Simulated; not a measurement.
## Geometry relaxation of B4O2

The run: geometry relaxation of B4O2, multiplicity 3. Method and program: UKS PBE0-D4/def2-TZVPPD.

Figures and captions count atoms from 1; the log counts them from 0 in places.

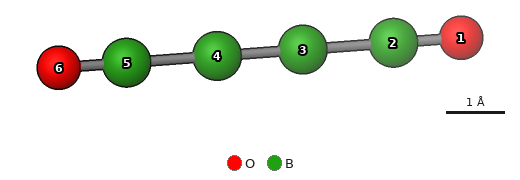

*The starting structure (ball-and-stick view, seen at a tilt; atoms are numbered from 1 in the order of the input).*

Bond lengths as drawn: B–B 1.54 to 1.63 Å and B–O 1.22 Å.

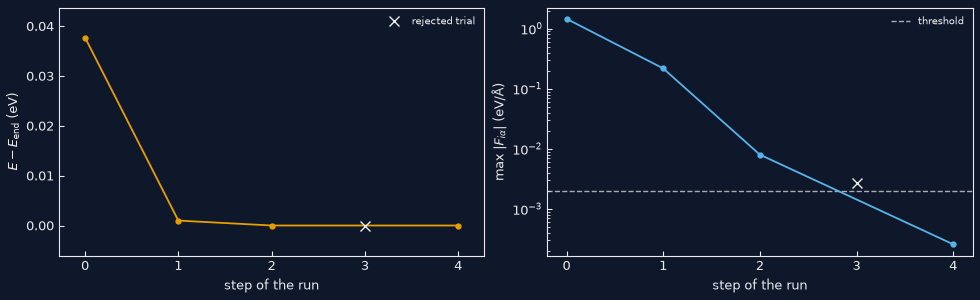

*Progress of the relaxation, step by step (the first geometry is step 0 here and step 1 in the log).*

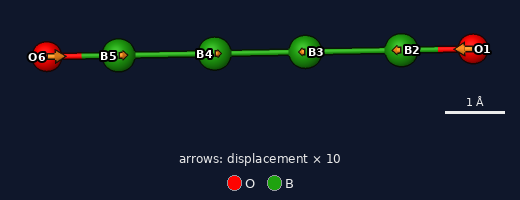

*The starting structure with the displacements as orange arrows, magnified 10 times (ball-and-stick view, seen at a tilt). The two geometries are laid on each other by the best rigid fit.*

The largest moves after the best rigid fit, 0.035 Å, are those of O1 and O6. Largest moves by element: O 0.035 Å, B 0.017 Å. Among the contacts that change: B3–B4 1.543 → 1.517 Å, B5–O6 1.220 → 1.203 Å, B2–B3 1.633 → 1.629 Å. The energy falls by 0.038 eV in 4 geometry steps. Largest force component: 1.5 eV/Å at the start, 0.00026 eV/Å at the end. The line search rejected the trial step at point 3 (counted from 0) and went back. (Atoms are counted from 1 in the order of the input.)

The input and output of the run follow.

The input
```yaml
crystal:
  periodic: [false, false, false]
  atoms:
    - { symbol: O, position_ang: [0.0, 0.0, -3.62392829] }
    - { symbol: B, position_ang: [0.0, 0.0, -2.40425897] }
    - { symbol: B, position_ang: [0.0, 0.0, -0.77150035] }
    - { symbol: B, position_ang: [0.0, 0.0, 0.77149663] }
    - { symbol: B, position_ang: [0.0, 0.0, 2.40426153] }
    - { symbol: O, position_ang: [0.0, 0.0, 3.62392946] }
magnetization:
  spin_polarized: true
  initial_magnetization: 2
basis:
  gaussian: { orbitals: def2-TZVPPD.json }
hamiltonian:
  xc: pbe0
  dispersion: d4
relax:
  f_tol: 0.002
  max_steps: 150
```

Launch command:
```bash
dft run input.yaml --threads 8 --pin off --max-ram 22528MiB --backend cpu --events-out ev --progress --plain --runs-dir out
```

What the program printed
```
The last accepted step is kept in [file] (removed where the run ends without a failure and the disk answers)
Engine: dft, x86_64-unknown-linux-gnu
Functional definition: PBE0
  parameter a = 0.25
  parameter kappa = 0.804
  parameter beta = 0.06672455060314922
  exchange = (1 - a)*pbe_x(kappa = kappa, mu = beta*pi^2/3) + a*exact_x
  correlation = pbe_c(beta = beta)
1028 factors; their error is unknown
mean field evaluation 1: about -6782.2422 eV, gradient 5.4e1 eV
mean field evaluation 2: about -6691.7752 eV, gradient 1.4e2 eV
mean field evaluation 4: about -6792.4326 eV, gradient 3.9e0 eV
mean field evaluation 8: about -6792.5446 eV, gradient 2.2e-1 eV
mean field evaluation 16: about -6792.5448 eV, gradient 3.1e-5 eV
mean field -6792.54475575 eV, -249.6214156218 hartree, gradient 2.5e-5 eV, S^2 2.007273; 0 other end points of the search recorded, 1 dependent functions left out
the calculation of the forces begins
reference -6792.54480321 eV, -249.6214173656 hartree; 19, 17 occupied and 208, 210 virtual orbitals, 1028 factors
relax step   1: F+E_penalty+E_count = -6792.65475930 eV  Δ(F+E_penalty+E_count) = +0.000e0 eV  max|allowed force component| = 1.458e0 eV/Å  Δτ_max = 0.0000 Å  (38 SCF iters, accepted)
these checks for a lower state are left out or cut short: starts, cluster_reference, orbital_swaps, neighbouring_geometries, increment
1028 factors; their error is unknown
mean field -6792.58081658 eV, -249.6227408328 hartree, gradient 2.1e-5 eV, S^2 2.007024; 0 other end points of the search recorded, 1 dependent functions left out
the calculation of the forces begins
reference -6792.58086391 eV, -249.6227425721 hartree; 19, 17 occupied and 208, 210 virtual orbitals, 1028 factors
relax step   2: F+E_penalty+E_count = -6792.69147724 eV  Δ(F+E_penalty+E_count) = -3.672e-2 eV  max|allowed force component| = 2.181e-1 eV/Å  Δτ_max = 0.0291 Å  (40 SCF iters, accepted)
these checks for a lower state are left out or cut short: starts, cluster_reference, orbital_swaps, neighbouring_geometries, increment
1028 factors; their error is unknown
mean field evaluation 32: about -6792.5817 eV, gradient 2.7e-5 eV
mean field -6792.58166910 eV, -249.6227721623 hartree, gradient 2.6e-5 eV, S^2 2.006981; 0 other end points of the search recorded, 1 dependent functions left out
the calculation of the forces begins
reference -6792.58171641 eV, -249.6227739009 hartree; 19, 17 occupied and 208, 210 virtual orbitals, 1028 factors
relax step   3: F+E_penalty+E_count = -6792.69246722 eV  Δ(F+E_penalty+E_count) = -9.900e-4 eV  max|allowed force component| = 8.027e-3 eV/Å  Δτ_max = 0.0056 Å  (39 SCF iters, accepted)
these checks for a lower state are left out or cut short: starts, cluster_reference, orbital_swaps, neighbouring_geometries, increment
1028 factors; their error is unknown
mean field -6792.58168127 eV, -249.6227726094 hartree, gradient 3.2e-5 eV, S^2 2.006983; 0 other end points of the search recorded, 1 dependent functions left out
the calculation of the forces begins
reference -6792.58172858 eV, -249.6227743481 hartree; 19, 17 occupied and 208, 210 virtual orbitals, 1028 factors
relax step   4: F+E_penalty+E_count = -6792.69246675 eV  Δ(F+E_penalty+E_count) = +4.628e-7 eV  max|allowed force component| = 2.668e-3 eV/Å  Δτ_max = 0.0005 Å  (29 SCF iters, rejected (line search))
these checks for a lower state are left out or cut short: starts, cluster_reference, orbital_swaps, neighbouring_geometries, increment
1028 factors; their error is unknown
mean field -6792.58167413 eV, -249.6227723471 hartree, gradient 1.8e-5 eV, S^2 2.006982; 0 other end points of the search recorded, 1 dependent functions left out
the calculation of the forces begins
reference -6792.58172144 eV, -249.6227740857 hartree; 19, 17 occupied and 208, 210 virtual orbitals, 1028 factors
relax step   5: F+E_penalty+E_count = -6792.69246822 eV  Δ(F+E_penalty+E_count) = -1.008e-6 eV  max|allowed force component| = 2.592e-4 eV/Å  Δτ_max = 0.0002 Å  (28 SCF iters, accepted)
1028 factors; their error is unknown
mean field evaluation 64: about -6792.5817 eV, gradient 1.8e-5 eV
mean field -6792.58167413 eV, -249.6227723471 hartree, gradient 1.8e-5 eV, S^2 2.006982; 1 other end points of the search recorded, 1 dependent functions left out
the calculation of the forces begins
reference -6792.58172144 eV, -249.6227740857 hartree; 19, 17 occupied and 208, 210 virtual orbitals, 1028 factors
Total energy: -6792.69251553 eV, -249.6268456935 hartree
Atom 0 at     0.000000    -0.000000    -3.589337 Å, force     0.000000    -0.000000    -0.000044 eV/Å
Atom 1 at     0.000000    -0.000000    -2.386772 Å, force    -0.000000     0.000000     0.000162 eV/Å
Atom 2 at    -0.000000     0.000000    -0.758268 Å, force    -0.000000    -0.000000    -0.000259 eV/Å
Atom 3 at    -0.000000     0.000000     0.758264 Å, force     0.000000     0.000000     0.000259 eV/Å
Atom 4 at    -0.000000     0.000000     2.386774 Å, force     0.000000     0.000000    -0.000162 eV/Å
Atom 5 at     0.000000    -0.000000     3.589338 Å, force    -0.000000    -0.000000     0.000044 eV/Å
Dipole moment:    -0.000000    -0.000000    -0.000000 e Å
```

Trajectory as extended XYZ (Å, eV, eV/Å), 5 frames, from step=1 to step=5
```
6
Properties=species:S:1:pos:R:3:forces:R:3 step=1 energy=-6792.65476
O     0.0000    0.0000   -3.6239    0.0000   0.0000   1.4585
B     0.0000    0.0000   -2.4043    0.0000   0.0000  -1.3357
B     0.0000    0.0000   -0.7715    0.0000   0.0000   0.7509
B     0.0000    0.0000    0.7715    0.0000   0.0000  -0.7509
B     0.0000    0.0000    2.4043    0.0000   0.0000   1.3357
O     0.0000    0.0000    3.6239    0.0000   0.0000  -1.4585
6
Properties=species:S:1:pos:R:3:forces:R:3 step=2 energy=-6792.69148
O     0.0000    0.0000   -3.5948    0.0000   0.0000   0.2181
B     0.0000    0.0000   -2.3898    0.0000   0.0000  -0.2033
B     0.0000    0.0000   -0.7608    0.0000   0.0000   0.1612
B     0.0000    0.0000    0.7608    0.0000   0.0000  -0.1612
B     0.0000    0.0000    2.3898    0.0000   0.0000   0.2033
O     0.0000    0.0000    3.5948    0.0000   0.0000  -0.2181
6
Properties=species:S:1:pos:R:3:forces:R:3 step=3 energy=-6792.69247
O     0.0000    0.0000   -3.5892    0.0000   0.0000  -0.0080
B     0.0000    0.0000   -2.3867    0.0000   0.0000   0.0074
B     0.0000    0.0000   -0.7582    0.0000   0.0000  -0.0037
B     0.0000    0.0000    0.7582    0.0000   0.0000   0.0037
B     0.0000    0.0000    2.3867    0.0000   0.0000  -0.0074
O     0.0000    0.0000    3.5892    0.0000   0.0000   0.0080
6
Properties=species:S:1:pos:R:3:forces:R:3 step=4 energy=-6792.69247 accepted=F
O     0.0000    0.0000   -3.5896    0.0000   0.0000   0.0017
B     0.0000    0.0000   -2.3871    0.0000   0.0000   0.0027
B     0.0000    0.0000   -0.7584    0.0000   0.0000   0.0021
B     0.0000    0.0000    0.7584    0.0000   0.0000  -0.0021
B     0.0000    0.0000    2.3871    0.0000   0.0000  -0.0027
O     0.0000    0.0000    3.5896    0.0000   0.0000  -0.0017
6
Properties=species:S:1:pos:R:3:forces:R:3 step=5 energy=-6792.69247
O     0.0000    0.0000   -3.5893    0.0000   0.0000   0.0000
B     0.0000    0.0000   -2.3868    0.0000   0.0000   0.0002
B     0.0000    0.0000   -0.7583    0.0000   0.0000  -0.0003
B     0.0000    0.0000    0.7583    0.0000   0.0000   0.0003
B     0.0000    0.0000    2.3868    0.0000   0.0000  -0.0002
O     0.0000    0.0000    3.5893    0.0000   0.0000   0.0000
```

Key numbers

```json
{"quantity": "outcome", "value": "converged"}
{"quantity": "total energy", "value": "−6792.6925 eV"}
{"quantity": "mean-field energy", "value": "−6792.5817 eV"}
{"quantity": "⟨S²⟩", "value": "2.007"}
{"quantity": "SCF solution under orbital rotations", "value": "stable"}
{"quantity": "largest force (length of the vector) at the end", "value": "under 0.001 eV/Å"}
{"quantity": "hardware", "value": "8 threads of AMD EPYC (Zen 3), 189 GiB of memory available, shared host"}
{"quantity": "wall time", "value": "90 s (CPU time 4.6 min)"}
{"quantity": "peak memory", "value": "0.62 GiB"}
```
